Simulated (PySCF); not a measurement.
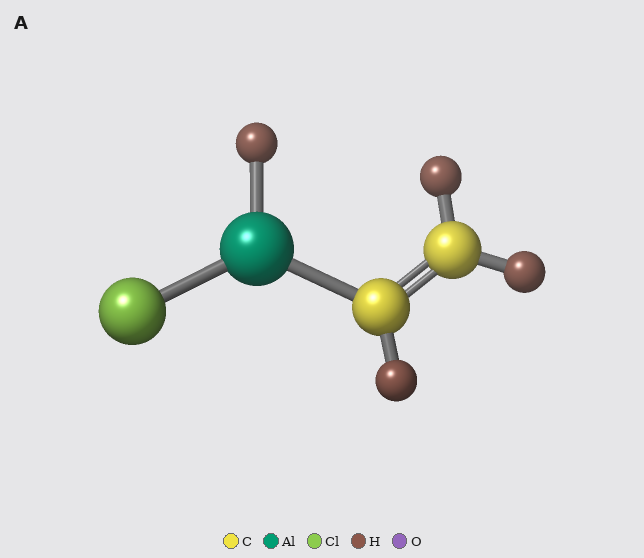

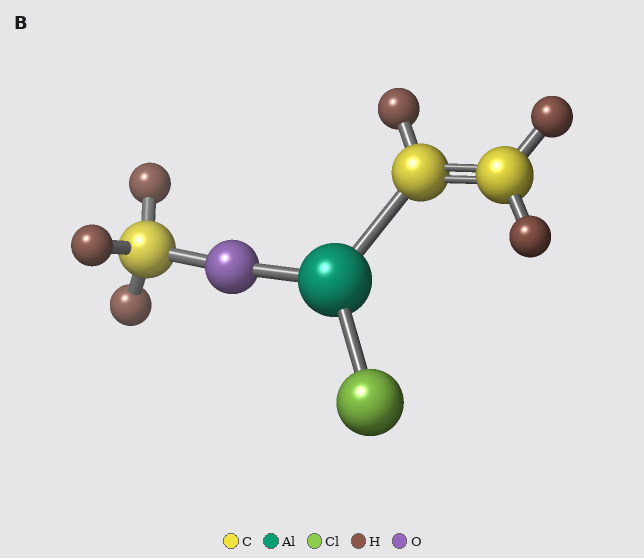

Two related species, optimised with GFN2-xTB; properties computed with PySCF 2.14.0. Both: charge 0, singlet.

Question. Identify both.

Answer. A is C2H4AlCl, B is C3H6AlClO.

Compare them. With CAM-B3LYP/def2-SVPD: dipole moment (D), HOMO–LUMO gap (eV), HOMO energy (Kohn–Sham orbital) (eV), lowest vertical singlet excitation (eV), mean static polarisability (bohr³). With PBE0/pcSseg-1: shielding of Al (ppm), Hirshfeld charge of Al (e), IAO charge of Al (e). With GFN2-xTB: mean Al–C length (Å), mean Al–Cl length (Å).

```
                               quantity      A      B
                      dipole moment (D)   1.53   1.80
                     HOMO–LUMO gap (eV)   9.12   9.51
   HOMO energy (Kohn–Sham orbital) (eV)  −9.59  −9.38
lowest vertical singlet excitation (eV)   5.38   5.87
     mean static polarisability (bohr³)   63.2   77.0
                  shielding of Al (ppm)  344.3  448.2
             Hirshfeld charge of Al (e)   0.50   0.56
                   IAO charge of Al (e)   0.86   1.08
                   mean Al–C length (Å)  1.975  1.980
                  mean Al–Cl length (Å)  2.022  2.033
```

Each is one conformer, and no frequency run is at hand to confirm it as a minimum.

The geometry is semi-empirical. Around Al such bond lengths and angles can be off by a tenth of an ångström or more and by several degrees, and values that hang on the shape move with them.

Wall time of the runs with 8 to 12 atoms in the input: PBE0/pcSseg-1 NMR shielding (2 runs), 8.9 to 20 s each; TDDFT CAM-B3LYP/def2-SVPD (2 runs), 8.4 to 33 s each. They ran on one thread of Arm Neoverse V1. The times give a sense of scale, and aren't a controlled comparison. The hosts were shared with other jobs.
